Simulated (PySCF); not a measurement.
```xyz
16

Ag    0.0242    0.0070   -1.9163
N     0.0130   -0.0080    0.3237
C    -1.0949    0.3198    0.9966
C    -1.1556    0.3190    2.3863
C    -0.0165   -0.0372    3.1035
C     1.1375   -0.3784    2.4031
C     1.1065   -0.3502    1.0127
H    -1.9664    0.5940    0.3959
H    -2.0829    0.5942    2.8909
H    -0.0280   -0.0486    4.1960
H     2.0542   -0.6646    2.9215
H     1.9910   -0.6113    0.4252
Si    0.0003    0.0489   -4.3069
H     1.3119    0.4540   -4.9272
H    -1.0049    1.0044   -4.8947
H    -0.3238   -1.2771   -4.9439
```

Geometry: PBE0-D3(BJ)/def2-SVP; core potentials replace the inner electrons of Ag.

All numbers below come from PySCF, CAM-B3LYP/def2-SVPD, SCF density, gas phase, scalar-relativistic core potentials on the heavy atoms.

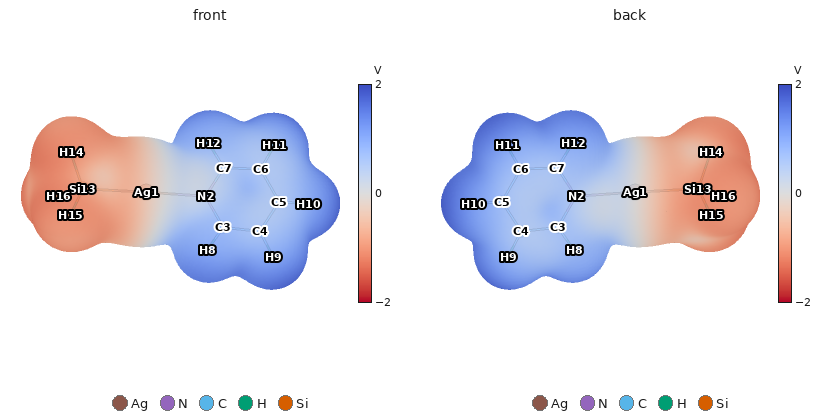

C$_{5}$H$_{8}$AgNSi (Ag(py)(SiH3)). The electrostatic potential painted on the density surface at 0.002 e/bohr³, seen from the front and from behind; red is negative and blue positive.

**Where is the surface potential most negative and most positive?**

The most negative region (about −1.2 V, or −28 kcal/mol for a unit charge) lies over H14, H15 and H16, the most positive (about +1.7 V, or +39 kcal/mol for a unit charge) over H9, H10 and H11.

**How polar is the molecule by this calculation?**

Its dipole moment is 9.80 D.

Timing: the TDDFT CAM-B3LYP/def2-SVPD run behind this (16 atoms in its input) took 3.5 min of wall time on one thread of Arm Neoverse V1, with a peak memory of 1.5 GiB. The host was shared with other jobs, which can slow a run.
